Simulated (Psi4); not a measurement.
## Single-point calculation, with input and output: AlPH6

System: AlPH6 (Al(PH3)H3).
Method: CASSCF/cc-pVDZ, RHF (Psi4 1.11).

The geometry comes from this level: GFN2-xTB.

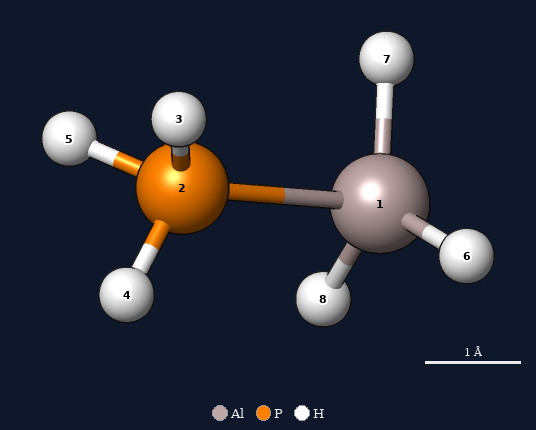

Figure 1. The input geometry (ball-and-stick view, seen at a tilt; atoms are numbered from 1 in the order of the input). Sticks mark near contacts. Bond lengths as drawn: Al–H 1.57 Å, Al–P 2.51 Å and H–P 1.38 Å.

## Input file (alh6p.in)
```
memory 1600 mb

molecule geom {
  Al    -0.004720     0.010610    -1.471770
  P     -0.004240    -0.001220     1.038800
  H      0.670990     0.952590     1.777140
  H      0.509580    -1.071000     1.747700
  H     -1.162200     0.080150     1.789520
  H      1.557000    -0.010290    -1.624410
  H     -0.766580     1.371240    -1.623740
  H     -0.799830    -1.332080    -1.633240
  symmetry c1
}

set basis cc-pVDZ
set reference rhf
set puream true
set scf_type df
set restricted_docc [15]
set active [4]
set mcscf_type df
set mcscf_maxiter 80
set mcscf_r_convergence 0.0001
set mcscf_e_convergence 1e-06
set nat_orbs true

E = energy("casscf")
```

Run on 1 thread of AMD EPYC (Zen 3), 64 GiB of memory available, shared host.

Run as:
```bash
psi4 -n 1 alh6p.in alh6p.out
```

## What the program printed
```
Psi4 1.11 release

   => Loading Basis Set <=

    Name: CC-PVDZ
    Role: ORBITAL
    Keyword: BASIS

         ---------------------------------------------------------
                                   SCF
                              RHF Reference
                        1 Threads,   1525 MiB Core
         ---------------------------------------------------------

  ==> Geometry <==

    Molecular point group: c1
    Full point group: C1

    Geometry (in Angstrom), charge = 0, multiplicity = 1:

       Center              X                  Y                   Z               Mass
    ------------   -----------------  -----------------  -----------------  -----------------
         AL          -0.000819332482     0.006875402319    -1.360856447522    26.981538530000
         P           -0.000339332482    -0.004954597681     1.149713552478    30.973761998420
         H            0.674890667518     0.948855402319     1.888053552478     1.007825032230
         H            0.513480667518    -1.074734597681     1.858613552478     1.007825032230
         H           -1.158299332482     0.076415402319     1.900433552478     1.007825032230
         H            1.560900667518    -0.014024597681    -1.513496447522     1.007825032230
         H           -0.762679332482     1.367505402319    -1.512826447522     1.007825032230
         H           -0.795929332482    -1.335814597681    -1.522326447522     1.007825032230

  Running in c1 symmetry.

  Rotational constants: A =      1.46368  B =      0.14744  C =      0.14744 [cm^-1]
  Rotational constants: A =  43880.11362  B =   4420.19576  C =   4420.02861 [MHz]
  Nuclear repulsion =   87.776779275594706

  Charge       = 0
  Multiplicity = 1
  Electrons    = 34
  Nalpha       = 17
  Nbeta        = 17

  ==> Algorithm <==

  SCF Algorithm Type is DF.
  DIIS enabled.
  MOM disabled.
  Fractional occupation disabled.
  Guess Type is SAD.
  Energy threshold   = 1.00e-08
  Density threshold  = 1.00e-08
  Integral threshold = 1.00e-12

  ==> Primary Basis <==

  Basis Set: CC-PVDZ
    Blend: CC-PVDZ
    Number of shells: 34
    Number of basis functions: 66
    Number of Cartesian functions: 68
    Spherical Harmonics?: true
    Max angular momentum: 2

   => Loading Basis Set <=

    Name: (CC-PVDZ AUX)
    Role: JKFIT
    Keyword: DF_BASIS_SCF

  ==> Integral Setup <==

  DFHelper Memory: AOs need 0.013 GiB; user supplied 1.118 GiB.
  SCF_SUBTYPE=INCORE selected. In-core MEM_DF algorithm will be used.
  Using in-core AOs.

  ==> MemDFJK: Density-Fitted J/K Matrices <==

    J tasked:                   Yes
    K tasked:                   Yes
    wK tasked:                   No
    Memory [MiB]:              1144
    Algorithm:                 Core
    Schwarz Cutoff:           1E-12
    Mask sparsity (%):       0.0000
    Fitting Condition:        1E-10

   => Auxiliary Basis Set <=

  Basis Set: (CC-PVDZ AUX)
    Blend: CC-PVDZ-JKFIT
    Number of shells: 126
    Number of basis functions: 362
    Number of Cartesian functions: 410
    Spherical Harmonics?: true
    Max angular momentum: 3

  Minimum eigenvalue in the overlap matrix is 1.1666270410E-02.
  Reciprocal condition number of the overlap matrix is 2.7013671918E-03.
    Using symmetric orthogonalization.

  ==> Pre-Iterations <==

  SCF Guess: Superposition of Atomic Densities via on-the-fly atomic UHF (no occupation information).

   -------------------------
    Irrep   Nso     Nmo
   -------------------------
     A         66      66
   -------------------------
    Total      66      66
   -------------------------

  ==> Iterations <==

                           Total Energy        Delta E     RMS |[F,P]|

   @DF-RHF iter SAD:  -585.52672052861737   -5.85527e+02   0.00000e+00
   @DF-RHF iter   1:  -586.06283889659562   -5.36118e-01   2.89342e-03 ADIIS/DIIS
   @DF-RHF iter   2:  -586.10836461493557   -4.55257e-02   8.48999e-04 ADIIS/DIIS
   @DF-RHF iter   3:  -586.11250405337989   -4.13944e-03   2.46709e-04 ADIIS/DIIS
   @DF-RHF iter   4:  -586.11297534419032   -4.71291e-04   4.38783e-05 DIIS
   @DF-RHF iter   5:  -586.11298849682601   -1.31526e-05   6.37548e-06 DIIS
   @DF-RHF iter   6:  -586.11298869589575   -1.99070e-07   1.37768e-06 DIIS
   @DF-RHF iter   7:  -586.11298870760413   -1.17084e-08   2.20486e-07 DIIS
   @DF-RHF iter   8:  -586.11298870797907   -3.74939e-10   3.56020e-08 DIIS
   @DF-RHF iter   9:  -586.11298870798976   -1.06866e-11   5.75186e-09 DIIS
  Energy and wave function converged.

  ==> Post-Iterations <==

    Orbital Energies [Eh]
    ---------------------

    Doubly Occupied:

       1A    -79.996116     2A    -58.431087     3A     -7.542964
       4A     -5.437265     5A     -5.437260     6A     -5.435966
       7A     -4.850267     8A     -3.165442     9A     -3.163049
      10A     -3.163046    11A     -0.920997    12A     -0.580375
      13A     -0.575739    14A     -0.575557    15A     -0.434374
      16A     -0.404119    17A     -0.403838

    Virtual:

      18A      0.106698    19A      0.132744    20A      0.133190
      21A      0.169543    22A      0.171642    23A      0.171924
      24A      0.265932    25A      0.342311    26A      0.359428
      27A      0.379478    28A      0.379757    29A      0.389097
      30A      0.389458    31A      0.476285    32A      0.483779
      33A      0.486469    34A      0.568858    35A      0.569280
      36A      0.646670    37A      0.649062    38A      0.664117
      39A      0.726924    40A      0.727342    41A      0.793122
      42A      0.877204    43A      0.937954    44A      1.038774
      45A      1.039545    46A      1.061350    47A      1.194943
      48A      1.196359    49A      1.488496    50A      1.531583
      51A      1.587326    52A      1.587715    53A      1.717945
      54A      1.756713    55A      1.757617    56A      1.813056
      57A      1.815701    58A      1.894678    59A      1.895037
      60A      1.920762    61A      2.038384    62A      2.193424
      63A      2.194165    64A      2.302478    65A      2.387902
      66A      2.388661

    Final Occupation by Irrep:
              A
    DOCC [    17 ]
    NA   [    17 ]
    NB   [    17 ]

  @DF-RHF Final Energy:  -586.11298870798976

   => Energetics <=

    Nuclear Repulsion Energy =             87.7767792755947056
    One-Electron Energy =                -986.7446145452281598
    Two-Electron Energy =                 312.8548465616437397
    Total Energy =                       -586.1129887079897571

Computation Completed

Properties will be evaluated at   0.000000,   0.000000,   0.000000 [a0]

Properties computed using the SCF density matrix

 Multipole Moments:

 ------------------------------------------------------------------------------------
     Multipole            Electronic (a.u.)      Nuclear  (a.u.)        Total (a.u.)
 ------------------------------------------------------------------------------------

 L = 1.  Multiply by 2.5417464519 to convert [e a0] to [Debye]
 Dipole X            :         -0.0322515            0.0314123           -0.0008391
 Dipole Y            :          0.0261444           -0.0316271           -0.0054826
 Dipole Z            :          0.3681523            1.2340304            1.6021828
 Magnitude           :                                                    1.6021924

 ------------------------------------------------------------------------------------

	total time  =          1 seconds =       0.02 minutes
  Constructing Basis Sets for MCSCF...

   => Loading Basis Set <=

    Name: (CC-PVDZ AUX)
    Role: JKFIT
    Keyword: DF_BASIS_SCF

         ---------------------------------------------------------
                Multi-Configurational Self-Consistent Field
                            (a 'D E T C I' module)

         ---------------------------------------------------------

   ==> Parameters <==

    EX LEVEL       =        4      H0 BLOCKSIZE  =     1000
    VAL EX LEVEL   =        0      H0 GUESS SIZE =     1000
    H0COUPLINGSIZE =        0      H0 COUPLING   =       NO
    MAXITER        =       12      NUM PRINT     =       20
    NUM ROOTS      =        1      ICORE         =        1
    PRINT LVL      =        1      FCI           =      YES
    R CONV         = 1.00e-07      MIXED         =      YES
    E CONV         = 1.00e-06      MIXED4        =      YES
    R4S            =       NO      REPL OTF      =       NO
    DIAG METHOD    =      SEM      FOLLOW ROOT   =        0
    PRECONDITIONER = DAVIDSON      UPDATE        = DAVIDSON
    S              =   0.0000      Ms0           =      YES
    GUESS VECTOR   =  H0BLOCK      OPENTYPE      =     NONE
    COLLAPSE SIZE  =        1      HD AVG        = EVANGELISTI
    MAX NUM VECS   =       13      REF SYM       =     AUTO
    IOPEN        =       NO

    EX ALLOW       =  1  1  1  1
    STATE AVERAGE  =  0(1.00)

   ==> CI Orbital and Space information <==

   ------------------------------------
               Space    Total     A
   ------------------------------------
                 Nso       66    66
                 Nmo       66    66
               Ndocc       17    17
               Nsocc        0     0
   ------------------------------------
               MCSCF Spaces
   ------------------------------------
         Frozen DOCC        0     0
     Restricted DOCC       15    15
              Active        4     4
     Restricted UOCC       47    47
         Frozen UOCC        0     0
   ------------------------------------

   ==> Setting up CI strings <==

    There are 6 alpha and 6 beta strings
    The CI space requires 36 (3.60E+01) determinants and 1 blocks

   ==> Setting up DF-MCSCF integrals <==

  DFHelper Memory: AOs need 0.013 GiB; user supplied 1.192 GiB.
  SCF_SUBTYPE=INCORE selected. In-core MEM_DF algorithm will be used.
  Using in-core AOs.

  ==> MemDFJK: Density-Fitted J/K Matrices <==

    J tasked:                   Yes
    K tasked:                   Yes
    wK tasked:                   No
    Memory [MiB]:              1220
    Algorithm:                 Core
    Schwarz Cutoff:           1E-12
    Mask sparsity (%):       0.0000
    Fitting Condition:        1E-10

   => Auxiliary Basis Set <=

  Basis Set: (CC-PVDZ AUX)
    Blend: CC-PVDZ-JKFIT
    Number of shells: 126
    Number of basis functions: 362
    Number of Cartesian functions: 410
    Spherical Harmonics?: true
    Max angular momentum: 3

  DFHelper Memory: AOs need 0.013 GiB; user supplied 1.192 GiB.
  SCF_SUBTYPE=INCORE selected. In-core MEM_DF algorithm will be used.
  Using in-core AOs.

   ==> Starting DF-MCSCF iterations <==

           Iter         Total Energy       Delta E   Orb RMS    CI RMS  NCI NORB
   @DF-MCSCF  1:   -586.113284621133   -2.9591e-04  6.84e-05  2.46e-13    1    1  Initial CI
      Warning! Maxstep = 0.69, scaling to 0.50
   @DF-MCSCF  2:   -586.119461214331   -6.1766e-03  1.03e-03  3.15e-08    6    1  TS
   @DF-MCSCF  3:   -586.128355581553   -8.8944e-03  1.19e-03  6.19e-07    6    1  TS
   @DF-MCSCF  4:   -586.132350059112   -3.9945e-03  8.98e-04  7.60e-07    6    1  TS, DIIS
   @DF-MCSCF  5:   -586.135328809958   -2.9788e-03  7.10e-04  3.46e-07    6    1  TS, DIIS
   @DF-MCSCF  6:   -586.137374368997   -2.0456e-03  5.75e-04  3.38e-07    6    1  TS, DIIS
   @DF-MCSCF  7:   -586.138716110585   -1.3417e-03  3.53e-04  1.96e-07    6    1  TS, DIIS
   @DF-MCSCF  8:   -586.138654918794    6.1192e-05  2.02e-04  2.14e-07    5    1  TS, DIIS
   @DF-MCSCF  9:   -586.138840133645   -1.8521e-04  1.98e-04  1.16e-07    6    1  TS, DIIS
   @DF-MCSCF 10:   -586.138873922042   -3.3788e-05  9.05e-05  6.98e-08    6    1  TS, DIIS
   @DF-MCSCF 11:   -586.138893580907   -1.9659e-05  5.39e-05  8.43e-08    6    1  TS, DIIS
   @DF-MCSCF 12:   -586.138906534422   -1.2954e-05  2.67e-05  4.85e-08    6    1  TS, DIIS
   @DF-MCSCF 13:   -586.138908103662   -1.5692e-06  1.41e-05  1.75e-08    6    1  TS, DIIS
   @DF-MCSCF 14:   -586.138908424308   -3.2065e-07  6.94e-06  8.61e-09    6    1  TS, DIIS

          @DF-MCSCF has converged!

   @DF-MCSCF Final Energy: -586.138908424307601

   Computing CI Natural Orbitals

   ==> Starting CI iterations <==

    H0 Block Eigenvalue = -586.13890842

    Simultaneous Expansion Method (Block Davidson Method)
    Using 1 initial trial vectors

     Iter   Root       Total Energy       Delta E      C RMS

   @CI  0:     0   -586.138908424308   -3.7557E+00   8.9676E-13
    Warning: Norm of correction (root 0) is < 1.0E-13
   @CI  1:     0   -586.138908424308   0.0000E+00   2.3066E-13 c

   ==> Energetics <==

    SCF energy =         -586.112988707989757
    Total MCSCF energy = -586.138908424307601

   ==> MCSCF root 0 information <==

    MCSCF Root 0 energy =  -586.138908424307829

   Active Space Natural occupation numbers:

         A   1.982481         A   1.978022         A   0.023647
         A   0.015850

   The 20 most important determinants:

    *   1   -0.990123  (    0,    0)  16AX 17AX
    *   2    0.064610  (    1,    1)  16AX 18AX
    *   3    0.055685  (    2,    2)  17AX 18AX
    *   4   -0.047749  (    1,    4)  16AA 17AB 18AA 19AB
    *   5   -0.047749  (    4,    1)  16AB 17AA 18AB 19AA
    *   6    0.047618  (    3,    3)  16AX 19AX
    *   7   -0.046593  (    2,    3)  16AB 17AA 18AA 19AB
    *   8   -0.046593  (    3,    2)  16AA 17AB 18AB 19AA
    *   9    0.033323  (    4,    4)  17AX 19AX
    *  10   -0.009368  (    5,    5)  18AX 19AX
    *  11   -0.001761  (    2,    5)  17AA 18AX 19AB
    *  12   -0.001761  (    5,    2)  17AB 18AX 19AA
    *  13   -0.001438  (    3,    5)  16AA 18AB 19AX
    *  14   -0.001438  (    5,    3)  16AB 18AA 19AX
    *  15   -0.001156  (    0,    5)  16AA 17AA 18AB 19AB
    *  16   -0.001156  (    5,    0)  16AB 17AB 18AA 19AA
    *  17   -0.000133  (    2,    4)  17AX 18AA 19AB
    *  18   -0.000133  (    4,    2)  17AX 18AB 19AA
    *  19    0.000121  (    1,    3)  16AX 18AA 19AB
    *  20    0.000121  (    3,    1)  16AX 18AB 19AA

Properties will be evaluated at   0.000000,   0.000000,   0.000000 [a0]

Properties computed using the CASSCF density matrix

 Multipole Moments:

 ------------------------------------------------------------------------------------
     Multipole            Electronic (a.u.)      Nuclear  (a.u.)        Total (a.u.)
 ------------------------------------------------------------------------------------

 L = 1.  Multiply by 2.5417464519 to convert [e a0] to [Debye]
 Dipole X            :         -0.0088833            0.0314123            0.0225291
 Dipole Y            :         -0.0152988           -0.0316271           -0.0469259
 Dipole Z            :          0.3554160            1.2340304            1.5894465
 Magnitude           :                                                    1.5902986

 ------------------------------------------------------------------------------------

    Psi4 run time: 0:00:03.20
```

## Results in brief

| quantity | value |
| --- | --- |
| outcome | converged |
| total energy | −586.138908 hartree |
| SCF energy | −586.112989 hartree |
| CASSCF energy | −586.138908 hartree |
| correlation energy | −0.025920 hartree |
| basis functions | 66 |
| wall time | 4.5 s |
| peak memory | 0.27 GiB |

## Notes

The record of the run, not the program, notes: active space taken by orbital order; may be a local solution.
